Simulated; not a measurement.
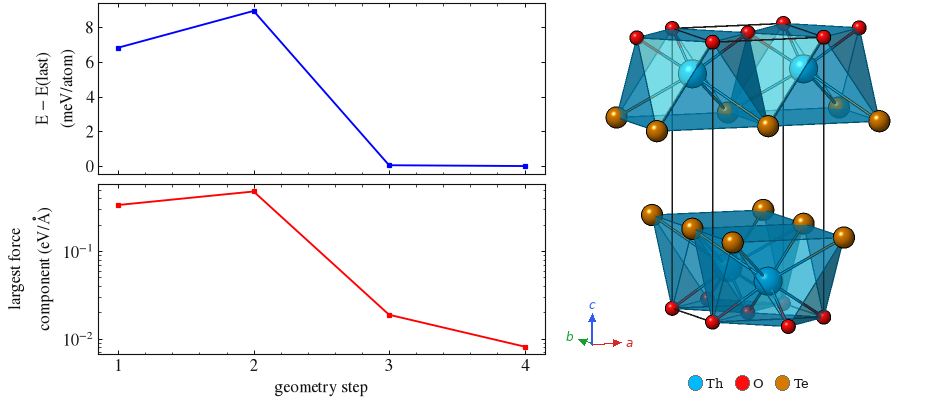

Beside the plot: the structure at the start.

History of a geometry optimisation. The volume is held, while cell shape and atoms may move. A closing SCF on a freshly chosen basis isn't drawn.

```
crystal:
  lattice:
    - [3.9944605067, 0.0, 0.0]
    - [0.0, 3.9944605067, 0.0]
    - [0.0, 0.0, 9.5282057854]
  atoms:
    - { symbol: Th, position: [0.5, 0.0, 0.1373730768] }
    - { symbol: Th, position: [0.0, 0.5, 0.8626269232] }
    - { symbol: O, position: [0.0, 0.0, 0.0] }
    - { symbol: O, position: [0.5, 0.5, 0.0] }
    - { symbol: Te, position: [0.5, 0.0, 0.6910776153] }
    - { symbol: Te, position: [0.0, 0.5, 0.3089223847] }
basis:
  ecutwfc: 420
  ecutrho_ratio: 4
kpoints:
  mp_grid: { grid: [6, 6, 4] }
hamiltonian:
  xc: pbe
scf:
  occupations: { method: gaussian, width: 0.05 }
output:
  forces: true
  stress: true
  eigenvalues: true
relax:
  f_tol: 0.01
  max_steps: 40
  cell: { stress_tol: 0.1, fix: [volume] }
```

Launched with:
```bash
dft run input.yaml --threads 8 --pin off --max-ram 12288MiB --backend cpu --events-out ev --progress --plain --runs-dir out
```

How did the optimisation end?

Answer. The optimisation met its thresholds at geometry 4, counting the start as the first. The energy fell by about 6.8 meV/atom from the first step to the last. Step 2 went uphill and was rejected by the line search. The largest force component goes from about 0.34 eV/Å at the start to 8 × 10⁻³ eV/Å at the end. The cell changes shape at fixed volume (not drawn): a, b and c change by +1 %, +1 % and −2 %.

Cost: the PBE fixed-volume relaxation behind this (6 atoms in its input) needed 11 s of wall time on 8 threads of Arm Neoverse V1, with a peak memory of 0.75 GiB. The host was shared, and the program was a development build.
